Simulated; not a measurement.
# GeCl2 (model cell, started as fluorite): a soft mode frozen in, part 2 of 3

Aim: this structure of GeCl2 (model cell, started as fluorite) is to be tested for unstable modes, and one is followed downhill.

DFT PBEsol, scalar-relativistic, plane waves, PAW.

So far, highest frequency on the path or at a solved wavevector (cm⁻¹): step 2 (response at finite wavevector) 234. Also lowest frequency on the path (cm⁻¹): step 2 -82.6.

The structure was built from a prototype and need not be the compound's stable phase.

### Step 5. Energy along the mode, all amplitudes (two of the runs are shown above)

An imaginary frequency means negative curvature, so the energy should fall and then rise again as anharmonic terms take over.

This step gave:

- depth at the lowest point sampled: 15.50 meV/atom
- largest atomic shift at that point: 0.32 Å

Table of energy from the parent by largest atomic shift:

```
largest atomic shift (Å)  energy from the parent (meV/atom)
                   0.000                                  0
                   0.040                             -0.451
                   0.080                              -1.76
                   0.140                              -5.04
                   0.220                              -10.6
                   0.320                              -15.5
                   0.450                              -6.56
                   0.600                               50.4
```

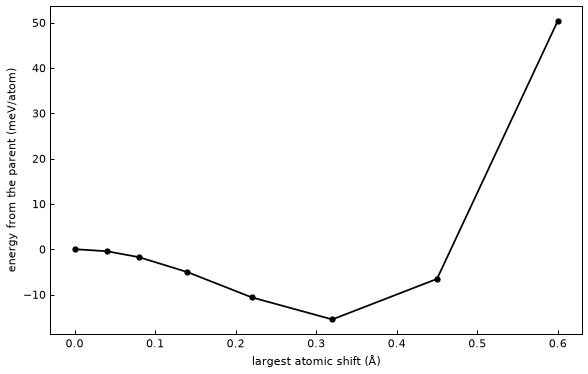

Energy from the parent, plotted against largest atomic shift.

Displacement at unit largest shift by atom:

```
atom  x (Å)   y (Å)   z (Å)   size
 Ge1  0.000  -0.644  -0.765  1.000
 Ge2  0.000   0.644   0.765  1.000
 Cl3  0.000   0.152   0.128  0.199
 Cl4  0.000  -0.152  -0.128  0.199
 Cl5  0.000   0.152   0.128  0.199
 Cl6  0.000  -0.152  -0.128  0.199
```

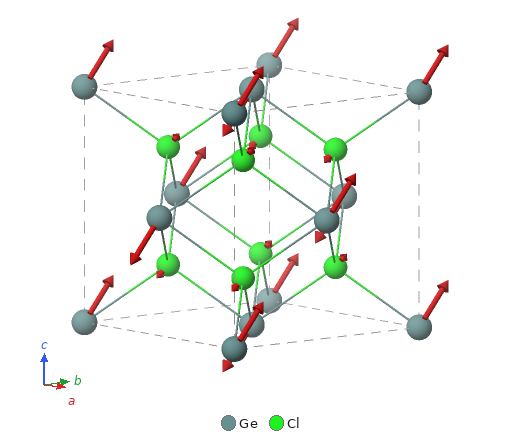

Displacement at unit largest shift as arrows, the longest 1.000 Å. Some periodic images of atoms are drawn too.

The lowest of the steps tried is at 0.32 Å, 15.5 meV/atom below the parent; the bottom of the well need not coincide with a step.

### Step 6. Relaxation from the frozen mode

Starting from the lowest point found, all atoms and the cell are let go, so that strain and other modes of the same symmetry can join in.

The input, input.yaml:

```yaml
crystal:
  lattice:
    - [0.0, -3.2449479433, -3.2449479433]
    - [0.0, 3.2449479433, -3.2449479433]
    - [6.4898958866, 0.0, 0.0]
  atoms:
    - { symbol: Ge, position: [0.5694792258, 0.5059228232, 0.5] }
    - { symbol: Ge, position: [-0.0694792258, -0.0059228232, 0.0] }
    - { symbol: Cl, position: [-0.0138289845, 0.501178865, 0.75] }
    - { symbol: Cl, position: [0.5138289845, -0.001178865, 0.25] }
    - { symbol: Cl, position: [-0.0138289845, 0.501178865, 0.25] }
    - { symbol: Cl, position: [0.5138289845, -0.001178865, 0.75] }
kpoints:
  mp_grid: { grid: [6, 6, 4] }
hamiltonian:
  xc: pbesol
scf:
  occupations: { method: fixed }
output:
  forces: true
  stress: true
  eigenvalues: true
relax:
  adjacent_minimum: "off"
  f_tol: 0.002
  max_steps: 120
  cell: { stress_tol: 0.03 }
```

Started as:

```bash
$ dft run input.yaml --threads 4 --pin off --max-ram 7168MiB --backend cpu --events-out ev --progress --plain --runs-dir out
```

Numbers of over 12 decimals in the logs are rounded to 6 here.

Log:

```text
[...]
Crystal: 6 atoms, lattice volume = 136.673 Å³
Basis set: ecut = 420 eV, 2701 PW (Γ), exchange–correlation on 64×64×90 points (8 copies of the dense FFT grid, shifted against one another)
Bands: 34, of which v1, the nominal top of the filled ones, is band 28 counted from 1 (27 counted from 0)
Symmetry: 4 space group operations
[...]
k-points: 60 of 144
[...]
SCF iter   1: F=—  HF=-12754.195965 eV  |F-HF|=—  |Δ(HF+E_count)|=         —  Δρ=4.59e-3  dr2=4.38e-2  ethr=1.77e-3  ⟨swp⟩=4.8  Hψ=7035  notcnv=0  defer=211
[...]
SCF iter   7: F=-12754.181860 eV  HF=-12754.181860 eV  |F-HF|=1.51e-7  |Δ(HF+E_count)|=   2.81e-6  Δρ=5.26e-6  dr2=4.99e-8  ethr=1.79e-10  ⟨swp⟩=8.5  Hψ=10938  notcnv=0
SCF 1 converged in 7 iterations: F = -12754.181860 eV  dr2 = 4.99e-8
[...]
relax step   1: F+E_penalty+E_count = -12754.18185993 eV  Δ(F+E_penalty+E_count) = +0.000e0 eV  max|allowed force component| = 1.222e-1 eV/Å  Δτ_max = 0.0000 Å  P = +1.956 GPa  Ω = 136.673 Å³  (7 SCF iters, dr2 threshold 1.00e-7 eV, accepted)
Crystal: 6 atoms, lattice volume = 146.690 Å³
Basis set: ecut = 420 eV, 2855 PW (Γ), exchange–correlation on 64×64×90 points (8 copies of the dense FFT grid, shifted against one another)
[...]
iter 1 solved again at ethr=4.65e-4 eV; its pass at ethr=3.10e-3 eV (dr2=2.60e-1 eV) is discarded
[...]
SCF iter   7: F=-12754.228652 eV  HF=-12754.228652 eV  |F-HF|=9.76e-7  |Δ(HF+E_count)|=   8.11e-6  Δρ=1.13e-5  dr2=4.11e-7  ethr=1.07e-9  ⟨swp⟩=8.1  Hψ=10257  notcnv=0
SCF 2 converged in 7 iterations: F = -12754.228652 eV  dr2 = 4.11e-7
relax step   2: F+E_penalty+E_count = -12754.22865249 eV  Δ(F+E_penalty+E_count) = -4.679e-2 eV  max|allowed force component| = 3.274e-1 eV/Å  Δτ_max = 0.1904 Å  P = -0.965 GPa  Ω = 146.690 Å³  energy of the carried Pulay correction = -5.893e-4 eV  (7 SCF iters, dr2 threshold 6.00e-7 eV, accepted)
Crystal: 6 atoms, lattice volume = 150.267 Å³
Basis set: ecut = 420 eV, 2935 PW (Γ), exchange–correlation on 64×64×90 points (8 copies of the dense FFT grid, shifted against one another)
[...]
SCF iter   6: F=-12754.299031 eV  HF=-12754.299030 eV  |F-HF|=1.15e-6  |Δ(HF+E_count)|=   6.56e-6  Δρ=1.14e-5  dr2=3.84e-7  ethr=1.07e-9  ⟨swp⟩=9.0  Hψ=9672  notcnv=0
SCF 3 converged in 6 iterations: F = -12754.299031 eV  dr2 = 3.84e-7
relax step   3: F+E_penalty+E_count = -12754.29903134 eV  Δ(F+E_penalty+E_count) = -7.038e-2 eV  max|allowed force component| = 2.592e-1 eV/Å  Δτ_max = 0.0906 Å  P = -1.015 GPa  Ω = 150.267 Å³  energy of the carried Pulay correction = -7.898e-4 eV  (6 SCF iters, dr2 threshold 6.00e-7 eV, accepted)
[... from here on, the SCF cycles and remarks between the steps are left out ...]
relax step   4: F+E_penalty+E_count = -12754.35272663 eV  Δ(F+E_penalty+E_count) = -5.370e-2 eV  max|allowed force component| = 8.920e-2 eV/Å  Δτ_max = 0.1151 Å  P = +0.482 GPa  Ω = 150.069 Å³  energy of the carried Pulay correction = -7.788e-4 eV  (7 SCF iters, dr2 threshold 6.00e-7 eV, accepted)
relax step   5: F+E_penalty+E_count = -12754.36790387 eV  Δ(F+E_penalty+E_count) = -1.518e-2 eV  max|allowed force component| = 2.248e-2 eV/Å  Δτ_max = 0.0926 Å  P = +0.045 GPa  Ω = 156.880 Å³  energy of the carried Pulay correction = -1.148e-3 eV  (7 SCF iters, dr2 threshold 6.00e-7 eV, accepted)
relax step   6: F+E_penalty+E_count = -12754.36955363 eV  Δ(F+E_penalty+E_count) = -1.650e-3 eV  max|allowed force component| = 6.679e-3 eV/Å  Δτ_max = 0.0309 Å  P = -0.034 GPa  Ω = 156.025 Å³  energy of the carried Pulay correction = -1.102e-3 eV  (6 SCF iters, dr2 threshold 9.29e-8 eV, accepted)
relax step   7: F+E_penalty+E_count = -12754.36968920 eV  Δ(F+E_penalty+E_count) = -1.356e-4 eV  max|allowed force component| = 4.361e-3 eV/Å  Δτ_max = 0.0111 Å  P = +0.020 GPa  Ω = 155.617 Å³  energy of the carried Pulay correction = -1.081e-3 eV  (6 SCF iters, dr2 threshold 9.60e-9 eV, accepted)
relax step   8: F+E_penalty+E_count = -12754.36971061 eV  Δ(F+E_penalty+E_count) = -2.141e-5 eV  max|allowed force component| = 8.689e-4 eV/Å  Δτ_max = 0.0059 Å  P = +0.000 GPa  Ω = 155.611 Å³  energy of the carried Pulay correction = -1.080e-3 eV  (6 SCF iters, dr2 threshold 3.16e-9 eV, accepted)
relax step   9: F+E_penalty+E_count = -12754.36971603 eV  Δ(F+E_penalty+E_count) = -5.419e-6 eV  max|allowed force component| = 9.922e-4 eV/Å  Δτ_max = 0.0033 Å  P = -0.002 GPa  Ω = 155.586 Å³  energy of the carried Pulay correction = -1.079e-3 eV  (7 SCF iters, accepted)
relax step  10: F+E_penalty+E_count = -12754.36971593 eV  Δ(F+E_penalty+E_count) = +1.017e-7 eV  max|allowed force component| = 8.740e-4 eV/Å  Δτ_max = 0.0033 Å  P = -0.003 GPa  Ω = 155.612 Å³  energy of the carried Pulay correction = -1.080e-3 eV  (7 SCF iters, accepted)
relax step  11: F+E_penalty+E_count = -12754.38072264 eV  Δ(F+E_penalty+E_count) = -1.101e-2 eV  max|allowed force component| = 2.223e-3 eV/Å  Δτ_max = 0.0000 Å  P = +0.131 GPa  Ω = 155.612 Å³  stress off target by 3.31e-1 GPa  SCF on the basis re-selected at this cell (its energy is not comparable with the rows above)  (9 SCF iters)
relax step  12: F+E_penalty+E_count = -12754.38736825 eV  Δ(F+E_penalty+E_count) = -6.646e-3 eV  max|allowed force component| = 9.859e-3 eV/Å  Δτ_max = 0.0309 Å  P = +0.156 GPa  Ω = 158.290 Å³  energy of the carried Pulay correction = -1.737e-4 eV  (6 SCF iters, dr2 threshold 2.75e-7 eV, accepted)
relax step  13: F+E_penalty+E_count = -12754.36147710 eV  Δ(F+E_penalty+E_count) = +2.589e-2 eV  max|allowed force component| = 1.493e-1 eV/Å  Δτ_max = 0.0593 Å  P = -1.192 GPa  Ω = 166.529 Å³  energy of the carried Pulay correction = -9.833e-4 eV  (7 SCF iters, dr2 threshold 1.40e-7 eV, rejected (line search))
relax step  14: F+E_penalty+E_count = -12754.38926321 eV  Δ(F+E_penalty+E_count) = -1.895e-3 eV  max|allowed force component| = 9.738e-3 eV/Å  Δτ_max = 0.0147 Å  P = +0.018 GPa  Ω = 160.322 Å³  energy of the carried Pulay correction = -3.297e-4 eV  (10 SCF iters, accepted)
relax step  15: F+E_penalty+E_count = -12754.39004055 eV  Δ(F+E_penalty+E_count) = -7.773e-4 eV  max|allowed force component| = 2.577e-2 eV/Å  Δτ_max = 0.0052 Å  P = -0.030 GPa  Ω = 160.848 Å³  energy of the carried Pulay correction = -3.814e-4 eV  (7 SCF iters, dr2 threshold 2.84e-8 eV, accepted)
relax step  16: F+E_penalty+E_count = -12754.39057920 eV  Δ(F+E_penalty+E_count) = -5.386e-4 eV  max|allowed force component| = 9.659e-3 eV/Å  Δτ_max = 0.0275 Å  P = -0.017 GPa  Ω = 162.365 Å³  energy of the carried Pulay correction = -5.212e-4 eV  (7 SCF iters, dr2 threshold 4.15e-8 eV, accepted)
relax step  17: F+E_penalty+E_count = -12754.39065064 eV  Δ(F+E_penalty+E_count) = -7.144e-5 eV  max|allowed force component| = 6.838e-3 eV/Å  Δτ_max = 0.0053 Å  P = +0.019 GPa  Ω = 162.188 Å³  energy of the carried Pulay correction = -5.044e-4 eV  (6 SCF iters, dr2 threshold 5.83e-9 eV, accepted)
relax step  18: F+E_penalty+E_count = -12754.39071312 eV  Δ(F+E_penalty+E_count) = -6.247e-5 eV  max|allowed force component| = 5.463e-4 eV/Å  Δτ_max = 0.0042 Å  P = -0.002 GPa  Ω = 162.137 Å³  energy of the carried Pulay correction = -4.994e-4 eV  (5 SCF iters, dr2 threshold 4.08e-9 eV, accepted)
Basis set: ecut = 420 eV, 3163 PW (Γ), exchange–correlation on 80×60×90 points (8 copies of the dense FFT grid, shifted against one another)
[...]
SCF iter   9: F=-12754.391638 eV  HF=-12754.391638 eV  |F-HF|=5.46e-12  |Δ(HF+E_count)|=  2.18e-10  Δρ=2.60e-8  dr2=2.51e-12  ethr=1.00e-12  ⟨swp⟩=11.8  Hψ=11165  notcnv=0
SCF 19 converged in 9 iterations: F = -12754.391638 eV  dr2 = 2.51e-12
relax step  19: F+E_penalty+E_count = -12754.39163801 eV  Δ(F+E_penalty+E_count) = -9.249e-4 eV  max|allowed force component| = 7.961e-4 eV/Å  Δτ_max = 0.0000 Å  P = +0.004 GPa  Ω = 162.137 Å³  stress off target by 2.36e-2 GPa  SCF on the basis re-selected at this cell (its energy is not comparable with the rows above)  (9 SCF iters)
[...]
SCF converged after 9 iterations
Free energy (F): -12754.391638 eV
[...]
Internal energy: -12754.391638 eV  (E = F + TS)
E sigma→0 (E₀):  -12754.391638 eV
Fermi energy:    2.536780 eV
[...]
--- Forces (eV/Å), atoms counted from 1 ---
  atom   1  Ge     0.00000000    -0.00016587    -0.00079606
  atom   2  Ge     0.00000000     0.00016587     0.00079606
  atom   3  Cl    -0.00030754    -0.00001050    -0.00016964
  atom   4  Cl    -0.00030754     0.00001050     0.00016964
  atom   5  Cl     0.00030754    -0.00001050    -0.00016964
  atom   6  Cl     0.00030754     0.00001050     0.00016964
  max |Σ_I F_I| component: 1.08e-19 eV/Å
--- Stress (GPa, compression-positive) ---
       -0.007632      -0.000000       0.000000
       -0.000000       0.008749       0.013591
        0.000000       0.013591       0.011126
  P = ⅓ Tr σ = 0.0041 GPa (0.041 kbar)
--- Band table (eV; the first three rows and the last of 60) ---
  k-point 0: bands = [... 24 lower, 1.4388, 1.8090, 1.8220, 1.8525, 5.2279, 5.5917, 6.5175, 6.6982, ... 2 higher]
  k-point 1: bands = [... 24 lower, 1.3604, 1.4095, 1.7888, 2.0789, 5.5992, 6.0057, 6.2985, 6.4791, ... 2 higher]
  k-point 2: bands = [... 24 lower, 1.3041, 1.3041, 2.0592, 2.0592, 6.1599, 6.1599, 6.3854, 6.3854, ... 2 higher]
  k-point 59: bands = [... 24 lower, 1.4150, 1.4150, 2.3045, 2.3045, 6.2979, 6.2979, 7.4191, 7.4191, ... 2 higher]
--- Relaxed structure (17 steps of the walk, 16 accepted, 2 SCFs on fresh bases) ---
  F+E_penalty+E_count = -12754.39163801 eV   max|allowed force component| = 7.961e-4 eV/Å   (the final SCF, on the basis selected at the relaxed cell)
  cell:  # Å, volume = 162.1374 Å³
    - [0.0, -3.970153, -3.968264]
    - [0.0, 3.079691, -3.077803]
    - [6.633998, 0.0, 0.0]
  atoms:
    - { symbol: Ge, position: [0.659738, 0.499526, 0.5] }
    - { symbol: Ge, position: [-0.159738, 0.000473636, 0] }
    - { symbol: Cl, position: [-0.018721, 0.499931, 0.745390] }
    - { symbol: Cl, position: [0.518721, 6.908295382396235e-5, 0.245390] }
    - { symbol: Cl, position: [-0.018721, 0.499931, 0.254610] }
    - { symbol: Cl, position: [0.518721, 6.908295382396235e-5, 0.754610] }
```

The job ended after 76 s (4 threads of Arm Neoverse V2, shared host; peak memory 0.62 GiB).

The steps of the relaxation:

```
step  energy less that of the first step (eV)  largest force component (eV/Å)  pressure (GPa)  volume (Å³)
   1                                   0.0000                          0.1222            1.96       136.67
   2                                  -0.0468                          0.3274           -0.97       146.69
   3                                  -0.1172                          0.2592           -1.02       150.27
   4                                  -0.1709                          0.0892            0.48       150.07
   5                                  -0.1860                          0.0225            0.05       156.88
   6                                  -0.1877                          0.0067           -0.03       156.03
   7                                  -0.1878                          0.0044            0.02       155.62
   8                                  -0.1879                          0.0009            0.00       155.61
   9                                  -0.1879                          0.0010            0.00       155.59
  10                                  -0.1879                          0.0009            0.00       155.61
 11*                                  -0.1989                          0.0022            0.13       155.61
  12                                  -0.2055                          0.0099            0.16       158.29
  13                                  -0.1796                          0.1493           -1.19       166.53
  14                                  -0.2074                          0.0097            0.02       160.32
  15                                  -0.2082                          0.0258           -0.03       160.85
  16                                  -0.2087                          0.0097           -0.02       162.36
  17                                  -0.2088                          0.0068            0.02       162.19
  18                                  -0.2089                          0.0005            0.00       162.14
 19*                                  -0.2098                          0.0008            0.00       162.14
```

Relaxation steps marked * repeat the geometry before them on a plane-wave basis chosen anew for their cell, so energy and pressure can jump there. Relaxation step 13 was tried and not accepted.

The run keeps the 4 symmetry operations that it works with, so distortions that break them were not tested.

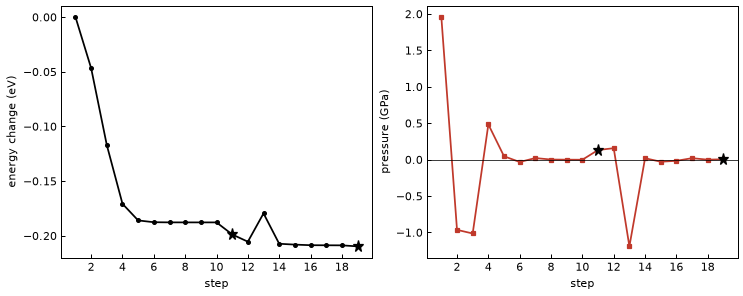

Energy and pressure along the relaxation. Stars mark steps on a basis chosen anew.

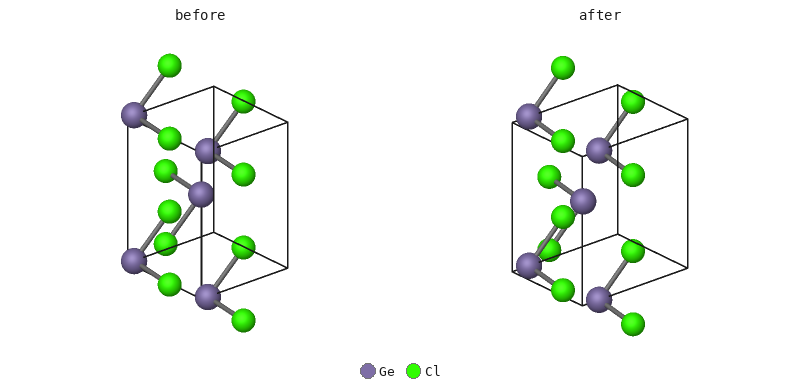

The structure before and after the relaxation, drawn at the same scale.

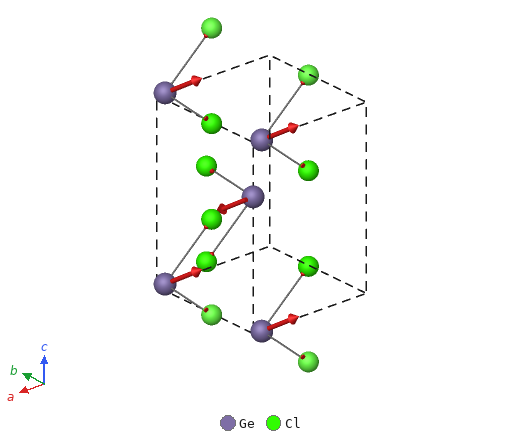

Displacements in the relaxation, exaggerated, measured against the changing cell; the longest in the cell stands for 0.51 Å. Some periodic images of atoms are drawn too.

```
     cell as run  before  after   change
           a (Å)   4.589  5.613  +22.3 %
           b (Å)   4.589  4.354   -5.1 %
           c (Å)   6.490  6.634   +2.2 %
           γ (°)   90.00  90.03   +0.0 %
volume (Å³/atom)   22.78  27.02  +18.6 %
```

The atoms that moved most (Å, as changes of fractional coordinates times the final cell):

```
atom      dx      dy      dz  length
 Ge1   0.000  -0.378  -0.338   0.507
 Ge2   0.000   0.378   0.338   0.507
 Cl6   0.031  -0.016  -0.023   0.041
 Cl3  -0.031   0.016   0.023   0.041
 Cl4  -0.031  -0.016  -0.023   0.041
 Cl5   0.031   0.016   0.023   0.041
```

Numbers from this step:

* pressure: 0.004081 GPa
* gap on the k-mesh: 2.610 eV
* volume per atom: 27.02 Å³

The distorted start has space group P2_1/m; the relaxation ends in Pmmn.

### Step 7. The new phase in its own primitive cell

The relaxed structure is symmetrised, reduced to its primitive cell and relaxed tightly, as its phonons need.

The input, input.yaml:

```yaml
crystal:
  lattice:
    - [4.3540059034, 0.0, 0.0]
    - [0.0, 6.6339983016, 0.0]
    - [0.0, 0.0, 5.6133086976]
  atoms:
    - { symbol: Ge, position: [0.5, 0.5, 0.4097377355] }
    - { symbol: Ge, position: [0.0, 0.0, 0.5902622645] }
    - { symbol: Cl, position: [0.5, 0.2546104773, 0.7312790135] }
    - { symbol: Cl, position: [0.0, 0.7546104773, 0.2687209865] }
    - { symbol: Cl, position: [0.5, 0.7453895227, 0.7312790135] }
    - { symbol: Cl, position: [0.0, 0.2453895227, 0.2687209865] }
kpoints:
  mp_grid: { grid: [6, 4, 4] }
hamiltonian:
  xc: pbesol
scf:
  occupations: { method: fixed }
output:
  forces: true
  stress: true
  eigenvalues: true
relax:
  adjacent_minimum: "off"
  f_tol: 0.001
  max_steps: 60
  cell: { stress_tol: 0.01 }
```

Log:

```text
[...]
Crystal: 6 atoms, lattice volume = 162.137 Å³
Basis set: ecut = 420 eV, 3163 PW (Γ), exchange–correlation on 60×90×80 points (8 copies of the dense FFT grid, shifted against one another)
Bands: 34, of which v1, the nominal top of the filled ones, is band 28 counted from 1 (27 counted from 0)
Symmetry: 8 space group operations
[...]
k-points: 36 of 96
[...]
cell:  # Å, volume = 162.9131 Å³
    - [4.336778, 0.0, 0.0]
    - [0.0, 6.638583, 0.0]
    - [0.0, 0.0, 5.658656]
  atoms:
    - { symbol: Ge, position: [0.5, 0.5, 0.411283] }
    - { symbol: Ge, position: [0, 0, 0.588717] }
    - { symbol: Cl, position: [0.5, 0.254691, 0.730500] }
    - { symbol: Cl, position: [0, 0.754691, 0.269500] }
    - { symbol: Cl, position: [0.5, 0.745309, 0.730500] }
    - { symbol: Cl, position: [0, 0.245309, 0.269500] }
[key lines of the parts left out:]
SCF converged after 9 iterations
Free energy (F): -12754.391747 eV
Fermi energy:    2.490428 eV
P = ⅓ Tr σ = 0.0018 GPa (0.018 kbar)
```

Elapsed: 26 s, on 4 threads; peak memory 0.56 GiB; 1.7 min of CPU time.

The steps of the relaxation:

```
step  energy less that of the first step (eV)  largest force component (eV/Å)  pressure (GPa)  volume (Å³)
   1                                   0.0000                          0.0007            0.00       162.14
   2                                   0.0000                          0.0010            0.00       162.22
   3                                   0.0000                          0.0028            0.01       162.82
   4                                   0.0035                          0.0649           -0.44       164.19
   5                                   0.0000                          0.0003           -0.01       162.95
   6                                   0.0000                          0.0006           -0.01       162.99
   7                                  -0.0001                          0.0015            0.00       162.98
   8                                  -0.0001                          0.0015            0.00       162.95
   9                                  -0.0001                          0.0010            0.00       162.91
 10*                                  -0.0001                          0.0009            0.00       162.91
```

Relaxation steps marked * repeat the geometry before them on a plane-wave basis chosen anew for their cell, so energy and pressure can jump there. Relaxation step 4 was tried and not accepted.

The run keeps the 8 symmetry operations that it works with, so distortions that break them were not tested.

```
conventional cell, symmetrised  before  after  change
                         a (Å)   4.354  4.337  -0.4 %
                         b (Å)   6.634  6.639  +0.1 %
                         c (Å)   5.613  5.659  +0.8 %
              volume (Å³/atom)   27.02  27.15  +0.5 %
```

The relaxed structure:

```cif
data_structure
_symmetry_space_group_name_H-M 'P 1'
_symmetry_Int_Tables_number 1
_cell_length_a 4.3368
_cell_length_b 6.6386
_cell_length_c 5.6587
_cell_angle_alpha 90.000
_cell_angle_beta 90.000
_cell_angle_gamma 90.000
_cell_volume 162.91
loop_
_atom_site_label
_atom_site_type_symbol
_atom_site_fract_x
_atom_site_fract_y
_atom_site_fract_z
_atom_site_occupancy
Ge1 Ge 0.50000 0.50000 0.41128 1
Ge2 Ge 0.00000 0.00000 0.58872 1
Cl3 Cl 0.50000 0.25469 0.73050 1
Cl4 Cl 0.00000 0.75469 0.26950 1
Cl5 Cl 0.50000 0.74531 0.73050 1
Cl6 Cl 0.00000 0.24531 0.26950 1
```

Numbers from this step:

| Item | Value |
| --- | --- |
| pressure | 0.001825 GPa |
| gap on the k-mesh | 2.625 eV |
| volume per atom | 27.15 Å³ |
| direct gap on mesh | 3.192 eV |

The largest force component left is 0.94 meV/Å and the pressure is 0.002 GPa, within the tolerances set. The cell now holds 27.15 Å³/atom.

(Part 2 of 3 ends here.)

[Logs are printed without paths, hosts, clocks, repeated set-up lines and the standing remarks that a program may print on its own settings, such as how far it seeks lower states.]

[Hosts, paths, dates, database ids (printed as entryN), source tags and the programs' standing remarks are cut or masked in the printed files.]
